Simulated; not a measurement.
**Run report: C₃H₁₂AlNO, single-point calculation**

The run: single-point calculation of C₃H₁₂AlNO, SMILES C[O][Al-]([CH3])([CH3])[NH3+]. Method and program: RHF/cc-pVTZ-DK.

The geometry comes from this level: PBE0-D4/def2-TZVP.

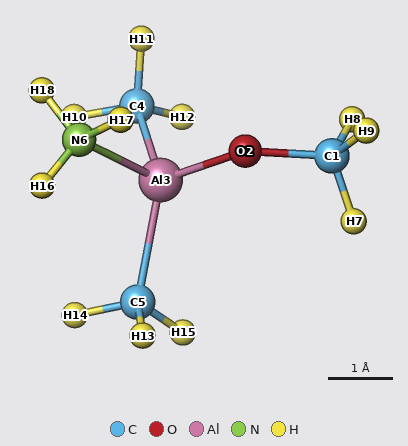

**Figure 1.** The structure (ball-and-stick view, seen at a tilt; atoms are numbered from 1 in the order of the input). Sticks mark near contacts.

### Outcome

```json
{"quantity": "outcome", "value": "refused by the program"}
{"quantity": "hardware", "value": "4 threads of Arm Neoverse V2, 23 GiB of memory available, shared host"}
```

### What went wrong

A setting was made wrong on purpose: periodic. The program refused the input: “YAML parse error: error: line 2 column 3: crystal: missing field `lattice` (a structure is typed as `lattice` and `atoms`, a molecule's as `atoms` in Å alone, or read from a run's directory, `checkpoint`) --> <input>:2:3 | 1 | crystal: 2 | periodic: [true, true, true] | ^ crystal: missing field `lattice` (a structure …”

### The input
```yaml
crystal:
  periodic: [true, true, true]
  atoms:
    - {symbol: C, position_ang: [-0.560782, -2.151856, -1.286360]}
    - {symbol: O, position_ang: [-0.524040, -1.340784, -0.159380]}
    - {symbol: Al, position_ang: [0.093972, 0.274294, 0.060929]}
    - {symbol: C, position_ang: [2.054810, 0.469102, 0.099975]}
    - {symbol: C, position_ang: [-0.990651, 1.743028, -0.681151]}
    - {symbol: N, position_ang: [-0.451583, 0.183270, 2.032703]}
    - {symbol: H, position_ang: [-1.157431, -1.711724, -2.099247]}
    - {symbol: H, position_ang: [0.442769, -2.355400, -1.688899]}
    - {symbol: H, position_ang: [-1.013137, -3.120908, -1.042070]}
    - {symbol: H, position_ang: [2.372542, 1.434177, 0.511402]}
    - {symbol: H, position_ang: [2.547285, -0.316130, 0.684597]}
    - {symbol: H, position_ang: [2.479037, 0.413980, -0.908893]}
    - {symbol: H, position_ang: [-2.063389, 1.611002, -0.500310]}
    - {symbol: H, position_ang: [-0.706320, 2.720964, -0.275640]}
    - {symbol: H, position_ang: [-0.868154, 1.816866, -1.767585]}
    - {symbol: H, position_ang: [-1.157104, 0.856426, 2.308895]}
    - {symbol: H, position_ang: [-0.854863, -0.750166, 2.074484]}
    - {symbol: H, position_ang: [0.319537, 0.235162, 2.688351]}
basis:
  gaussian: {orbitals: cc-pVTZ-DK}
hamiltonian: {xc: {name: HF}, pseudopotentials: {relativity: scalar}}
```

Command:
```bash
dft run in.yaml --threads 4 --pin off --events-out ev --progress --plain --max-ram 11315MiB
```

### The program's output
```
Error: YAML parse error: error: line 2 column 3: crystal: missing field `lattice` (a structure is typed as `lattice` and `atoms`, a molecule's as `atoms` in Å alone, or read from a run's directory, `checkpoint`)
 --> <input>:2:3
  |
1 | crystal:
2 |   periodic: [true, true, true]
  |   ^ crystal: missing field `lattice` (a structure is typed as `lattice` and `atoms`, a molecule's as `atoms` in Å alone, or read from a run's directory, `checkpoint`)
3 |   atoms:
4 |     - {symbol: C, position_ang: [-0.560782, -2.151856, -1.286360]}
  |
```

Timing: the run behind this (18 atoms in its input) lasted 0.05 s of wall time on 4 threads of Arm Neoverse V2. The machine was shared, so the time is rough. The program was a development build.
